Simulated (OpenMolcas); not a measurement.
Spin-orbit calculation of SiH3F (part 1 of 4)

System: SiH3F.
Method: CASPT2/ANO-XS-VDZP, DKH2 (OpenMolcas 26.06).

The run did not end well. The geometry comes from this level: PBE0-D4/def2-TZVP.

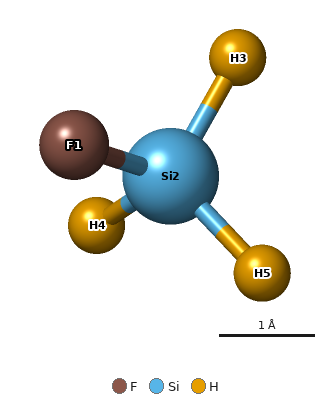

The structure (ball-and-stick view, seen at a tilt; atoms are numbered from 1 in the order of the input). Bond lengths as drawn: F–Si 1.60 Å and H–Si 1.48 Å.

The input:
```
* FH3Si CASPT2

&GATEWAY
 XBAS
 F.ANO-XS-VDZP
 Si.ANO-XS-VDZP
 H.ANO-XS-VDZP
 End of Basis
 ZMAT
 F1
 Si2 1 1.59994
 H3 2 1.481757 1 108.32834
 H4 2 1.48166 3 110.58575 1 118.57536
 H5 2 1.481652 4 110.58883 3 -122.84593
 End of ZMAT
 FINITE
 AMFI
 ANGMOM
 0.0 0.0 0.0

&SEWARD
 RELATIVISTIC
 R02E00

&RASSCF
 FILEORB
 $CurrDir/step2.RasOrb
 SPIN
 1
 NACTEL
 14 0 0
 INACTIVE
 6
 RAS2
 11
 ORBLISTING
 Few
 ORBAPPEAR
 Compact

&CASPT2
 SIG1
 0.2
>>> COPY $Project.JobMix JOB001

&RASSCF
 FILEORB
 $CurrDir/step2.RasOrb
 SPIN
 3
 NACTEL
 14 0 0
 INACTIVE
 6
 RAS2
 11
 CIROOT
 3 3 1
 ORBLISTING
 Few
 ORBAPPEAR
 Compact

&CASPT2
 MULTISTATE
 all
 SIG1
 0.2
>>> COPY $Project.JobMix JOB002

&RASSI
 NROFJOBIPHS
 2 all
 SPINORBIT
 EJOB
 SOCOUPLING
 0
```

Machine: 1 thread of Intel Xeon @ 2.50GHz (Skylake/Cascade Lake), 160 GiB of memory available, shared host.

Launch command:
```bash
export MOLCAS_MEM=1860
pymolcas step9.inp > step9.log
```

Log:
```
--- Start Module: gateway ---

                                              &GATEWAY

                       available to each process: 1.9 GB of memory, 1 thread

++    Symmetry information:
      ---------------------

                    Character Table for C1

                             E
                    a        1  x, y, xy, Rz, z, xz, Ry, yz, Rx, I
--

++    Basis set information:
      ----------------------

      Basis set label: F.ANO-XS...3S2P1D.

      Electronic valence basis set:
      ------------------
      Associated Effective Charge   9.000000 au
      Associated Actual Charge      9.000000 au
      Nuclear Model: Finite nucleus - Gaussian distribution
        Gaussian exponent, Xi/bohr**(-2):  5.35469E+08

      Shell  nPrim  nBasis  Cartesian Spherical Contaminant
         s       8       3        X
         p       4       2        X
         d       1       1                 X

      Basis set label: SI.ANO-XS...4S3P1D.

      Electronic valence basis set:
      ------------------
      Associated Effective Charge  14.000000 au
      Associated Actual Charge     14.000000 au
      Nuclear Model: Finite nucleus - Gaussian distribution
        Gaussian exponent, Xi/bohr**(-2):  4.34677E+08

      Shell  nPrim  nBasis  Cartesian Spherical Contaminant
         s      11       4        X
         p       7       3        X
         d       1       1                 X

      Basis set label: H.ANO-XS...2S1P.

      Electronic valence basis set:
      ------------------
      Associated Effective Charge   1.000000 au
      Associated Actual Charge      1.000000 au
      Nuclear Model: Finite nucleus - Gaussian distribution
        Gaussian exponent, Xi/bohr**(-2):  2.12482E+09

      Shell  nPrim  nBasis  Cartesian Spherical Contaminant
         s       4       2        X
         p       1       1        X
--

++    Molecular structure info:
      -------------------------

                    ************************************************
                    **** Cartesian Coordinates / bohr, angstrom ****
                    ************************************************

     Center  Label                x              y              z                     x              y              z
        1      F1               0.000000       0.000000       0.000000              0.000000       0.000000       0.000000
        2      SI2              0.000000       0.000000       3.023448              0.000000       0.000000       1.599940
        3      H3               2.658065       0.000000       3.903978              1.406588       0.000000       2.065896
        4      H4              -1.328789      -2.301862       3.903997             -0.703165      -1.218093       2.065906
        5      H5              -1.328987       2.301709       3.904052             -0.703270       1.218012       2.065935

                    ***************************************
                    *    InterNuclear Distances / bohr    *
                    ***************************************

               1 F1            2 SI2           3 H3            4 H4            5 H5
    1 F1       0.000000
    2 SI2      3.023448        0.000000
    3 H3       4.722961        2.800115        0.000000
    4 H4       4.722864        2.799932        4.603648        0.000000
    5 H5       4.722890        2.799916        4.603743        4.603571        0.000000

                    *******************************************
                    *    InterNuclear Distances / angstrom    *
                    *******************************************

               1 F1            2 SI2           3 H3            4 H4            5 H5
    1 F1       0.000000
    2 SI2      1.599940        0.000000
    3 H3       2.499283        1.481757        0.000000
    4 H4       2.499232        1.481660        2.436146        0.000000
    5 H5       2.499246        1.481652        2.436196        2.436105        0.000000

                    **************************************
                    *    Valence Bond Angles / degree    *
                    **************************************
                          Atom centers                 Phi
                      3 H3       2 SI2      4 H4       110.59
                      3 H3       2 SI2      5 H5       110.59
                      4 H4       2 SI2      5 H5       110.59
--

            Nuclear Potential Energy             63.04281104 au

--- Stop Module: gateway /rc=_RC_ALL_IS_WELL_ ---

--- Start Module: seward ---

                                              &SEWARD

                       available to each process: 1.9 GB of memory, 1 thread

               SEWARD will generate:
                  Multipole Moment integrals up to order  2
                  Kinetic Energy integrals
                  Nuclear Attraction integrals (finite nuclei - Gaussian type)
                  One-Electron Hamiltonian integrals
                  Velocity integrals
                  Relativistic Douglas-Kroll-Hess integrals:
                    - Parametrization         : EXP
                    - DKH order of Hamiltonian: 2
                    - DKH order of Properties : 0
                         - multipole moment operators
                         - electric potential operators
                         - contact operators
                  Orbital angular momentum around (  0.0000   0.0000   0.0000 )
                  Velocity quadrupole around (  0.0000  -0.0000   1.9279 )
                  Atomic mean-field integrals
                  Two-Electron Repulsion integrals

                   Integrals are discarded if absolute value <: 1.00E-14
                   Integral cutoff threshold is set to       <: 1.00E-16

            Nuclear Potential Energy             63.04281104 au

      Basis set specifications :
      Symmetry species         a
      Basis functions           47

--- Stop Module: seward /rc=_RC_ALL_IS_WELL_ ---
--- Module seward spent 1 second ---

--- Start Module: rasscf ---

                                              &RASSCF

                       available to each process: 1.9 GB of memory, 1 thread

      Header of the ONEINT file:
      --------------------------

      OrdInt status: non-squared

      Cartesian coordinates in angstrom:
      -----------------------------------------------------
      No.  Label        X            Y            Z
      -----------------------------------------------------
       1   F1         0.00000000   0.00000000   0.00000000
       2   SI2        0.00000000   0.00000000   1.59994000
       3   H3         1.40658755   0.00000000   2.06589631
       4   H4        -0.70316496  -1.21809310   2.06590629
       5   H5        -0.70326986   1.21801175   2.06593521
      -----------------------------------------------------
      Nuclear repulsion energy =   63.04281104

++    Wave function specifications:
      -----------------------------

      Number of closed shell electrons          12
      Number of electrons in active shells      14
      Max number of holes in RAS1 space          0
      Max nr of electrons in RAS3 space          0
      Number of inactive orbitals                6
      Number of active orbitals                 11
      Number of secondary orbitals              30
      Spin quantum number                      0.0
      State symmetry                             1
--

++    Orbital specifications:
      -----------------------

      Symmetry species                           1
                                                 a
      Frozen orbitals                            0
      Inactive orbitals                          6
      Active orbitals                           11
      RAS1 orbitals                              0
      RAS2 orbitals                             11
      RAS3 orbitals                              0
      Secondary orbitals                        30
      Deleted orbitals                           0
      Number of basis functions                 47
--

++    CI expansion specifications:
      ----------------------------

      Number of CSFs                         32670
      Number of spin combinations            54615
      Number of determinants                108900
      Number of root(s) required                 1
      Root chosen for geometry opt.              1
      CI root used                               1

      highest root included in the CI            1
      max. size of the explicit Hamiltonian    200
--

++    Optimization specifications:
      ----------------------------

      RASSCF algorithm: Conventional
      Maximum number of macro iterations       200
      Maximum number of SX iterations          100
      Threshold for RASSCF energy            1.000E-08
      Threshold for max MO rotation          1.000E-01
      Threshold for max BLB element          1.000E-04
      Level shift parameter                  5.000E-01
      Make Quasi-Newton update
--

      The MO-coefficients are taken from the file:
      step2.RasOrb
      Title: RASSCF average (pseudo-natural) orbitals

      Total molecular charge    0.00

      ************************************************************************************************************************
      *                                            Wave function control section                                             *
      ************************************************************************************************************************

                                         RASSCF iterations: Energy and convergence statistics
                                         ----------------------------------------------------

          iter iter root      energy       change     param      element    value   shift minimum  type update hh:mm:ss
 Nr of preliminary CI iterations:   4
        1   1    8    1  -390.95286356    0.00E+00   4.25E-03   13  33 1  2.66E-04*  0.00   0.00    SX    NO    0:00:01
        2   1    8    1  -390.95286367   -1.09E-07*  2.24E-03   13  33 1  2.58E-05   0.00   0.00    SX    NO    0:00:00
        3   2    7    1  -390.95286841   -4.74E-06*  7.86E-04    8  27 1 -4.49E-05   0.00   0.00    SX    NO    0:00:00
        4   5    8    1  -390.95286964   -1.23E-06*  1.52E-03   13  33 1 -1.51E-04*  0.00   0.00    SX    NO    0:00:01
        5   3    7    1  -390.95286968   -3.78E-08*  2.24E-03   13  33 1 -5.55E-05   0.00   1.54    QN   YES    0:00:00
        6   3    6    1  -390.95286969   -1.03E-08*  1.27E-03   13  33 1  8.19E-06   0.00   1.13    QN   YES    0:00:00
        7   3    5    1  -390.95286969   -1.53E-09  -1.79E-03   13  33 1  1.14E-05   0.00   1.87    QN   YES    0:00:00
      Convergence after  7 iterations
        8   3    5    1  -390.95286969   -1.04E-09  -1.79E-03   13  33 1  4.48E-06   0.00   1.87    QN   YES    0:00:01

      ************************************************************************************************************************
                                                      Wave function printout:
                       occupation of active orbitals, and spin coupling of open shells (u,d: Spin up or down)
      ************************************************************************************************************************

      Note: transformation to natural orbitals
      has been made, which may change the order of the CSFs.

      printout of CI-coefficients larger than  0.05 for root  1
      energy=    -390.952870
      conf/sym  11111111111     Coeff  Weight
             1  22222220000  -0.98339 0.96705
          2061  22202220020   0.05249 0.00276
          2856  22022220002   0.05256 0.00276
          3256  20222222000   0.06148 0.00378

      Natural orbitals and occupation numbers for root  1
      sym 1:   1.990927   1.979302   1.981240   1.981266   1.999981   1.999923   1.999868   0.021009   0.009576   0.018416
               0.018492

      ************************************************************************************************************************
      *                                                    Final results                                                     *
      ************************************************************************************************************************

++    Final optimization conditions:
      ------------------------------

      Average CI energy                            -390.95286969
      RASSCF energy for state  1                   -390.95286969
      Super-CI energy                                -0.00000000
      RASSCF energy change                            0.00000000
      Max change in MO coefficients               1.049E-03
      Max non-diagonal density matrix element    -1.794E-03
      Maximum BLB matrix element                  4.476E-06
      (orbital pair  13,  33 in symmetry   1)
      Norm of electronic gradient            1.005E-05
--

      Final state energy(ies):
      ------------------------

::    RASSCF root number  1 Total energy:   -390.95286969

++    Molecular orbitals:
      -------------------

      Pseudonatural active orbitals and approximate occupation numbers

      MOLECULAR ORBITALS FOR SYMMETRY SPECIES 1: a

      INDEX  ENERGY  OCCUPATION COEFFICIENTS ...
          1  -68.9912    2.0000
                15 SI2    1s     ( 1.0000)
          2   -6.1939    2.0000
                16 SI2    2s     ( 1.0000)
          3   -4.2784    2.0000
                19 SI2    2px    ( 0.9749)  25 SI2    2pz    (-0.2217)
          4   -4.2621    2.0000
                22 SI2    2py    ( 1.0004)
          5   -4.2595    2.0000
                19 SI2    2px    ( 0.2219)  25 SI2    2pz    ( 0.9720)
          6   -0.6274    2.0000
                17 SI2    3s     ( 0.1553)  20 SI2    3px    ( 0.4154)  33 H3     1s     ( 0.5843)  38 H4     1s     (-0.1884)
                43 H5     1s     (-0.1884)
          7   -1.5186    1.9909
                 2 F1     2s     ( 0.9625)   8 F1     2pz    (-0.1895)
          8   -0.7908    1.9793
                 8 F1     2pz    ( 0.8617)  26 SI2    3pz    (-0.2089)
          9   -0.6589    1.9812
                 6 F1     2py    ( 0.9572)  38 H4     1s     ( 0.1020)  43 H5     1s     (-0.1020)
         10   -0.6588    1.9813
                 4 F1     2px    ( 0.9572)  33 H3     1s     (-0.1187)
         11  -25.7058    2.0000
                 1 F1     1s     ( 0.9876)
         12   -0.5209    1.9999
                23 SI2    3py    ( 0.4315)  38 H4     1s     (-0.4634)  43 H5     1s     ( 0.4634)
         13   -1.2649    1.9999
                 1 F1     1s     ( 0.1403)  17 SI2    3s     ( 0.5507)  20 SI2    3px    (-0.1112)  26 SI2    3pz    ( 0.1547)
                33 H3     1s     ( 0.1065)  38 H4     1s     ( 0.3134)  43 H5     1s     ( 0.3134)
         14    0.9411    0.0210
                 2 F1     2s     ( 0.2743)   8 F1     2pz    ( 0.3470)   9 F1     3pz    (-0.6930)  17 SI2    3s     (-0.2073)
                18 SI2    4s     ( 0.1242)  26 SI2    3pz    ( 0.4259)  27 SI2    4pz    (-0.1552)  30 SI2    3d0    (-0.1388)

         15    1.5996    0.0096
                 2 F1     2s     (-0.1090)   3 F1     3s     ( 0.8805)   9 F1     3pz    (-0.3188)
         16    1.1021    0.0184
                 4 F1     2px    (-0.1390)   5 F1     3px    ( 0.8621)  20 SI2    3px    ( 0.2444)  31 SI2    3d1+   (-0.1822)
                33 H3     1s     (-0.2305)  38 H4     1s     ( 0.1154)  43 H5     1s     ( 0.1154)
         17    1.0968    0.0185
                 6 F1     2py    (-0.1416)   7 F1     3py    ( 0.8586)  23 SI2    3py    ( 0.2493)  29 SI2    3d1-   (-0.1861)
                38 H4     1s     ( 0.2025)  43 H5     1s     (-0.2025)
--

      Von Neumann Entropy (Root   1) =  0.27915

      Mulliken population analysis for root number:  1
      -----------------------------------------------

++    Molecular charges:
      ------------------

      Mulliken charges per centre and basis function type
      ---------------------------------------------------

                F1      SI2     H3      H4      H5
      1s       1.9993  2.0000  1.0970  1.0965  1.0965
      2s       1.9030  1.9973 -0.0132 -0.0132 -0.0132
      2px      1.8796  1.9998  0.0045  0.0014  0.0014
      2pz      1.7014  2.0015  0.0005  0.0005  0.0005
      2py      1.8793  1.9998  0.0003  0.0035  0.0035
      3s       0.0065  1.0497  0.0000  0.0000  0.0000
      3px      0.0124  0.7655  0.0000  0.0000  0.0000
      3pz      0.0084  0.3009  0.0000  0.0000  0.0000
      3py      0.0124  0.7662  0.0000  0.0000  0.0000
      4s       0.0000  0.0230  0.0000  0.0000  0.0000
      3d2+     0.0000  0.0589  0.0000  0.0000  0.0000
      3d1+     0.0010  0.0938  0.0000  0.0000  0.0000
      3d0      0.0021  0.0761  0.0000  0.0000  0.0000
      3d1-     0.0010  0.0939  0.0000  0.0000  0.0000
      3d2-     0.0000  0.0588  0.0000  0.0000  0.0000
      4px      0.0000 -0.0058  0.0000  0.0000  0.0000
      4pz      0.0000  0.0534  0.0000  0.0000  0.0000
      4py      0.0000 -0.0058  0.0000  0.0000  0.0000
      Total    9.4061 13.3271  1.0892  1.0888  1.0888

      N-E     -0.4061  0.6729 -0.0892 -0.0888 -0.0888

      Total electronic charge=   26.000000

      Total            charge=   -0.000000
--

      Expectation values of various properties for root number:  1
      -----------------------------------------------------------

++    Molecular properties:
      ---------------------
```

Run time: the OpenMolcas run behind this (5 atoms in its input) was stopped at its time limit after 5.6 min of wall time on one thread of Intel Xeon Platinum 8259CL (Skylake/Cascade Lake). The machine was shared with other jobs.
